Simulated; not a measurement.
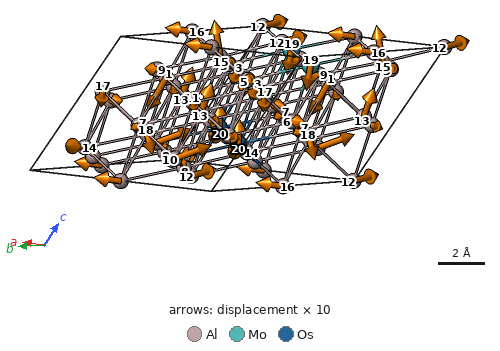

This is a relaxation of a crystal of Al$_{18}$MoOs (a generated structure, set up in P1) (coarse preliminary run). The starting structure is drawn; orange arrows show the displacements (the part carried along by the change of the cell is left out), magnified 10 times.

A ball-and-stick model of the larger cell on standard axes (2 times the calculation's cell), seen from a free direction.

Case: elements placed on the fcc lattice at random.

Level of theory: DFT PBE, scalar-relativistic, plane waves, PAW.

Input
```yaml
crystal:
  lattice:
    - [-6.0440508, 4.0293672, 2.0146836]
    - [6.0440508, 4.0293672, -2.0146836]
    - [-2.0146836, -4.0293672, -6.0440508]
  atoms:
    - { symbol: Al, position: [0.0551447609, 0.3527933969, 0.8998685981] }
    - { symbol: Al, position: [0.1002034509, 0.7001768253, 0.8035754559] }
    - { symbol: Al, position: [0.5517534698, 0.8497327311, 0.9030207108] }
    - { symbol: Al, position: [0.1510855302, 0.050697218, 0.7010558425] }
    - { symbol: Al, position: [0.2017663363, 0.4003540912, 0.5997944498] }
    - { symbol: Al, position: [0.2498565674, 0.7487394845, 0.5013986835] }
    - { symbol: Al, position: [0.5981601497, 0.19876061, 0.7998413614] }
    - { symbol: Al, position: [0.6480221771, 0.551728657, 0.6983797589] }
    - { symbol: Al, position: [0.7039954991, 0.9032164957, 0.6030276303] }
    - { symbol: Al, position: [0.2997111874, 0.1022878933, 0.4030746931] }
    - { symbol: Al, position: [0.3978204333, 0.7965936272, 0.1994994495] }
    - { symbol: Al, position: [0.9954393898, 0.9970022348, 0.0024306644] }
    - { symbol: Al, position: [0.7505672804, 0.249348318, 0.5006540465] }
    - { symbol: Al, position: [0.8054676145, 0.602511095, 0.4012926437] }
    - { symbol: Al, position: [0.8482175886, 0.9571709814, 0.3004716183] }
    - { symbol: Al, position: [0.4982049352, 0.5001676727, 0.9988113791] }
    - { symbol: Al, position: [0.8990045492, 0.2927520419, 0.1956834758] }
    - { symbol: Al, position: [0.9486003603, 0.6518521172, 0.101755922] }
    - { symbol: Mo, position: [0.3545783785, 0.4490159884, 0.30235363] }
    - { symbol: Os, position: [0.4500591221, 0.1481700264, 0.0953547249] }
  symmetry: { detect: false }
basis:
  ecutwfc: 420
kpoints:
  mp_grid: { grid: [2, 2, 2], shift: [0.5, 0.5, 0.5] }
hamiltonian:
  xc: pbe
scf:
  occupations: { method: gaussian, width: 0.1 }
  lower_state_search: "off"
output:
  forces: true
  stress: true
  eigenvalues: true
relax:
  adjacent_minimum: "off"
  f_tol: 0.04
  max_steps: 50
  cell: { stress_tol: 0.3 }
```

Run as
```bash
dft run input.yaml --threads 4 --pin off --max-ram 9216MiB --backend cpu --events-out ev --progress --plain --runs-dir out
```

Atoms of which element are displaced furthest, and by how much?

Aluminium: up to 0.18 Å, against 0.12 Å for osmium.

What did the optimiser do to the structure, and how much energy did it gain?

The largest moves relative to the cell, 0.18 Å, are those of Al1 and Al14. Al1 goes roughly along [0 1 −3]. Largest moves by element: Al 0.18 Å, Os 0.12 Å, Mo 0.12 Å. Cell: a 12.742 → 12.611 Å (−1.0 %), b 8.059 → 7.859 Å (−2.5 %), c 9.010 → 9.162 Å (+1.7 %), β 135.0° → 135.7°. Volume −3.1 %. Among the contacts that change: Mo19–Os20 2.849 → 3.125 Å, Al1–Al4 2.835 → 3.032 Å, Al11–Os20 2.875 → 2.702 Å, Al14–Al16 2.878 → 2.707 Å. The space group (tolerance 0.01 Å) goes from P1 (No. 1) to Cm (No. 8). Over 4 accepted moves (7 points after the start) the energy falls by 35.3 meV per atom. Largest force component: 0.59 eV/Å at the start, 0.007 eV/Å at the end. Pressure: −3.88 GPa at the start and −0.02 GPa at the end. The line search rejected the trial steps at points 3, 5 of the run. The SCF was repeated once at an unchanged geometry on a basis and grid sized afresh for the cell, which shifted the energy by 0.1 meV per atom at most. The run took 18 s on 4 threads of Intel(R) Xeon(R) 6975P-C (Granite Rapids), on a shared host, peak memory 0.79 GiB.

Limits of the set-up: the k-point mesh is coarse for a cell with partly filled bands.
